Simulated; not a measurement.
# Bands of 1T-ZnBr₂ 3 layers along high-symmetry lines

1T-ZnBr₂ 3 layers, a = 3.744 Å in the plane. These bands were computed with PBE (a plane-wave cutoff of 420 eV and 18 × 18 × 1 k-points). Zero is the top of the valence band.

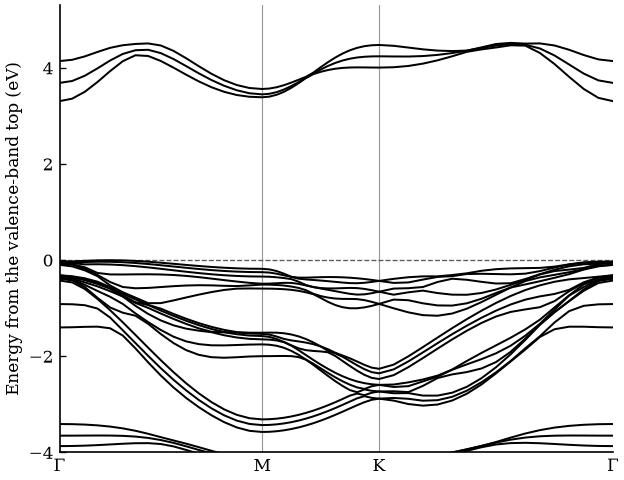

Along this path the valence-band top lies between Γ and M (about 25 % of the way from Γ) and the conduction-band bottom at Γ. The gap between them is 3.31 eV and indirect; the smallest vertical gap is 3.34 eV, at Γ. Gaps from PBE tend to fall short of measured ones, often by a third or more. The run leaves out spin–orbit coupling, which splits some of these bands by up to a few tenths of an eV.

Measured cost: 25 s on 4 threads of Intel Xeon Platinum 8488C (Sapphire Rapids), shared host (SCF, bands and DOS, PBE-D3(BJ), ZnBr2, 9 atoms, k-mesh 18×18×1, cutoff 420 eV).
